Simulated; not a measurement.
```sh
dft run in.yaml --threads 2 --pin off --events-out ev --progress --plain --max-ram 4352MiB
```

```yaml
crystal:
  periodic: [false, false, false]
  atoms:
    - {symbol: B, position_ang: [0.491460, -1.150701, 0.344855]}
    - {symbol: C, position_ang: [0.059889, 0.104574, 0.877526]}
    - {symbol: H, position_ang: [0.844871, -2.179323, -0.092374]}
    - {symbol: H, position_ang: [-0.265657, 1.054657, 1.282267]}
basis:
  gaussian: {orbitals: def2-TZVPP}
total_charge: 1
hamiltonian: {xc: {name: wB97M-V}}
```

What structure does this define?

It has 4 atoms: 1 carbon, 2 hydrogen and 1 boron (CH₂B⁺). This geometry has C∞v symmetry. All atoms lie on one line. Coordination: 1 B linear; 1 C linear.

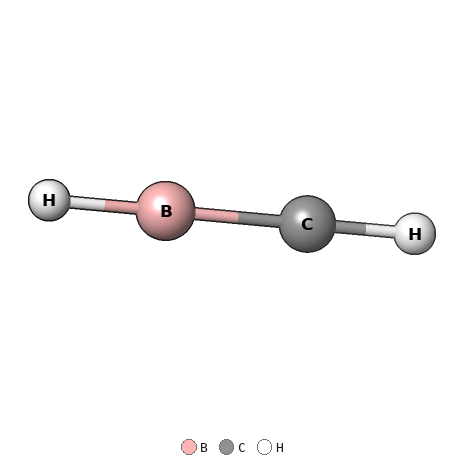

Time and hardware: the wB97M-V/def2-TZVPP run behind this (4 atoms in its input) took 69 s (wall time) on 2 threads of Arm Neoverse V1. The host was shared, and the program was a development build.
